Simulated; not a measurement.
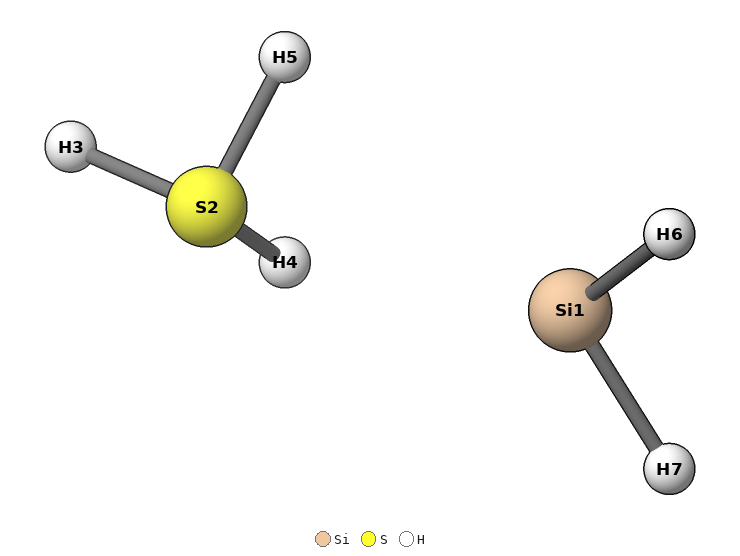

Numbered structure. The species has charge +1 and is a spin singlet. The computed structure is the end point of a PBE0-D4/def2-TZVP optimisation. No frequency run is at hand to confirm it as a minimum.

Which atoms are bonded, and how long are the bonds?

```
  bond  length (Å)
Si1–H6       1.503
Si1–H7       1.503
 S2–H3       1.377
 S2–H4       1.348
 S2–H5       1.348
```

The PBE0-D4/def2-TZVP run behind this (7 atoms in its input) took 10 s of wall time on 2 threads of Arm Neoverse V1. The host was shared, and the program was a development build.
